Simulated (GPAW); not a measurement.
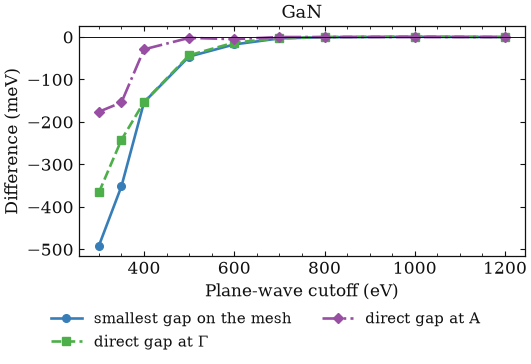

Gaps of GaN, space group P6/mmm (No. 191), 2 atoms in the cell (a = 5.230 Å, c = 3.390 Å (hexagonal axes)) as the plane-wave cutoff is raised, all else fixed. The plot shows differences from the last run. The cell is at 6 GPa in RPBE. Method: RPBE, the program's PAW data sets (release 1.2.1) made for this functional, no spin polarisation, no spin-orbit coupling, 5×5×6 k mesh, Fermi-Dirac smearing of 0.05 eV (GPAW 26.7.0).

**Which plane-wave cutoff is enough for 10 meV?**

The smallest gap on the mesh starts −491 meV from the last run and stays within 10 meV of it from 700 eV on. The direct gap at Γ starts −366 meV from the last run and stays within 10 meV of it from 700 eV on. The direct gap at A starts −176 meV from the last run and stays within 10 meV of it from 500 eV on.

| plane-wave cutoff | smallest gap on the mesh (eV) | direct gap at Γ (eV) | direct gap at A (eV) |
| --- | --- | --- | --- |
| 300 eV | 0.805 | 2.545 | 4.423 |
| 350 eV | 0.945 | 2.669 | 4.445 |
| 400 eV | 1.143 | 2.758 | 4.570 |
| 500 eV | 1.250 | 2.868 | 4.597 |
| 600 eV | 1.279 | 2.898 | 4.594 |
| 700 eV | 1.293 | 2.908 | 4.599 |
| 800 eV | 1.296 | 2.911 | 4.599 |
| 1000 eV | 1.297 | 2.912 | 4.599 |
| 1200 eV | 1.296 | 2.911 | 4.599 |

LDA, GGA and most meta-GGA functionals understate gaps. The usual form of GaN is wurtzite. The potentials hold the d shell of Ga in the core, which widens gaps.

Cost: 9 timed runs behind this took 6.2 to 33 s of wall time each (median 13 s), on one thread of Arm Neoverse V1. The hosts were shared with other jobs, which can slow a run.
